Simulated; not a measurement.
**CH$_{3}$In···H$_{2}$O: density, localisation and related maps**

Input file:

```
crystal:
  periodic: [false, false, false]
  atoms:
    - {symbol: In, position_ang: [0.173050, 1.836273, -0.463052]}
    - {symbol: O, position_ang: [-0.470551, -0.416129, -1.685538]}
    - {symbol: H, position_ang: [-0.266628, -1.093007, -1.032697]}
    - {symbol: C, position_ang: [0.180272, 0.309274, 1.207960]}
    - {symbol: H, position_ang: [-0.167652, -0.742899, -2.536330]}
    - {symbol: H, position_ang: [0.971459, -0.437161, 1.054607]}
    - {symbol: H, position_ang: [0.358628, 0.765190, 2.187191]}
    - {symbol: H, position_ang: [-0.778480, -0.221540, 1.267862]}
basis:
  gaussian: {orbitals: def2-TZVPP}
hamiltonian: {xc: pbe0, dispersion: d4}
output: {orbitals: {seedname: orbitals}}
```

Command:

```sh
dft run in.yaml --threads 2 --pin off --events-out ev --progress --plain --max-ram 4352MiB
```

The product side of a reaction path; geometry: PBE0-D4/def2-TZVP; core potentials replace the inner electrons of In.

All numbers below come from an electronic-structure code, RKS PBE0-D4/def2-TZVPP.

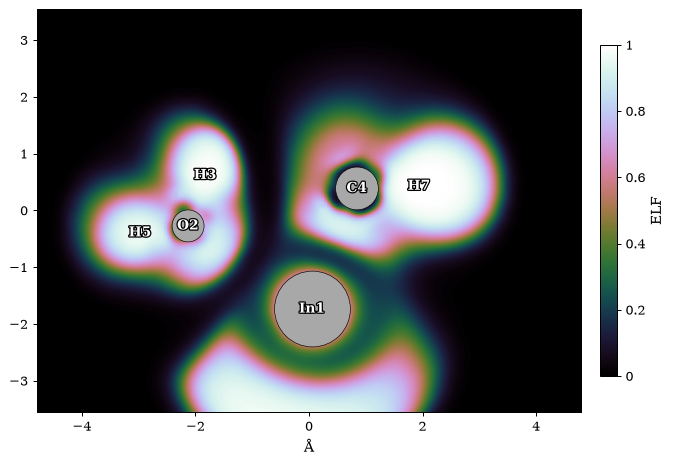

Figure 1. ELF on the plane of atoms In1, C4 and H7. Grey discs cover the atomic cores.

What does the map show?

Answer.
- The section cuts through In, O, H and C sites.
- In1···O2 (2.64 Å): the ELF dips to about 0.05 between them.
- C–In (2.26 Å): the ELF peaks at about 0.90 in the valence shell of C, 0.7 Å from its nucleus, and drops to about 0.20 between the two atoms.
- O–H (0.96 Å): the ELF climbs to about 1 towards the hydrogen, as it does in any bond to H (a covalent bond by its length).
- C–H (1.09 Å): the ELF climbs to about 1 towards the hydrogen: a covalent bond by its length.

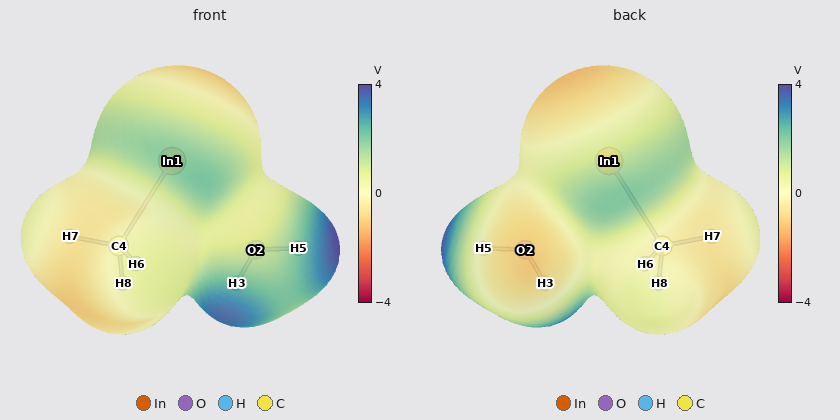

Figure 2. The molecular electrostatic potential painted on the density surface at 0.004 e/bohr³, seen from the front and from behind; the colour scale runs from red (negative) to blue (positive).

Describe the electrostatic potential map.

Answer. The most negative region (about −1.2 V) lies over O2, the most positive (about +3.9 V) over H5. O2 is a likely acceptor of a hydrogen bond.

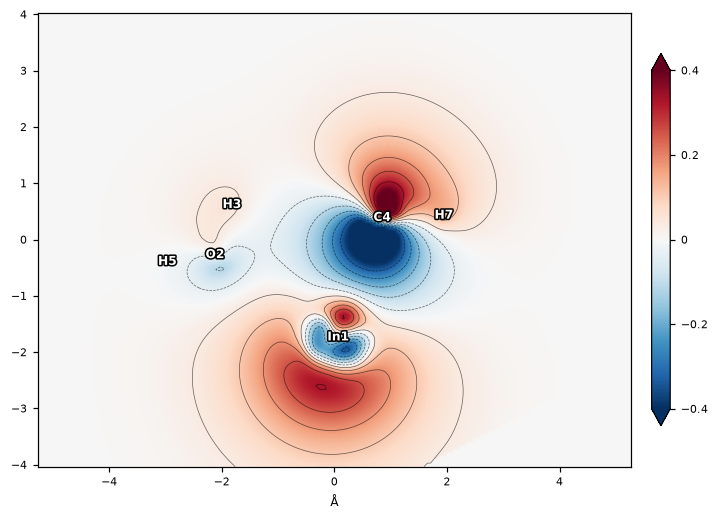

Figure 3. The HOMO on the plane of atoms In1, C4 and H7 (values in Å⁻³ᐟ²; the overall sign is arbitrary).

Where does this orbital lie, and at what energy?

Answer. By Hirshfeld shares it lies mainly on In1 (about 60 %) and C4 (about 30 %). Its energy is −4.98 eV.

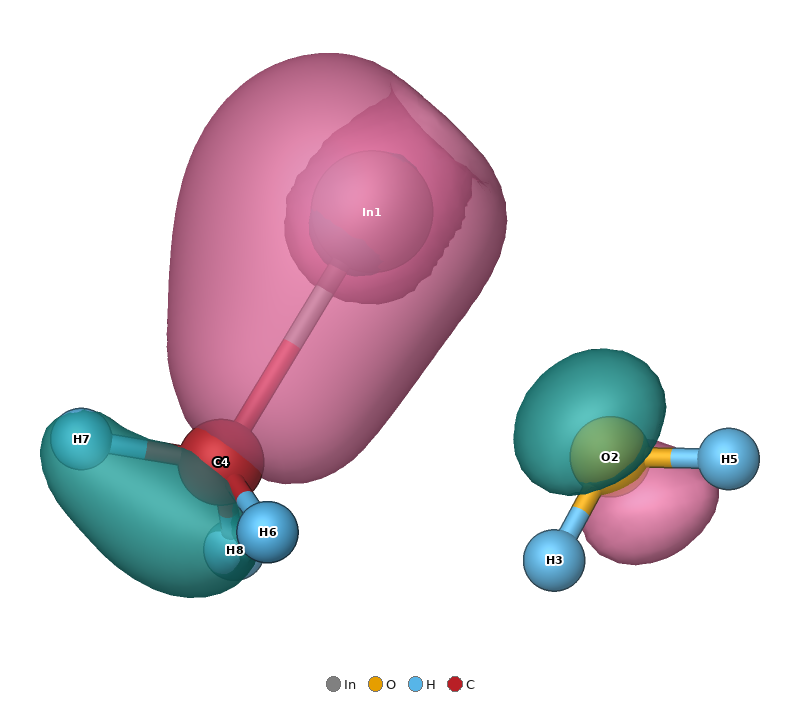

Figure 4. The HOMO−1 at ±0.15 Å⁻³ᐟ² (teal and pink are the two phases), seen at a tilt.

Describe this orbital and give its energy.

Answer. By Hirshfeld shares it lies mainly on In1 (about 55 %), C4 (about 25 %) and O2 (about 15 %). Its energy is −8.65 eV.

Cost: the PBE0-D4/def2-TZVPP run behind this (8 atoms in its input) took 2.1 s of wall time on 2 threads of Arm Neoverse V2. The host was shared, and the program was a development build.
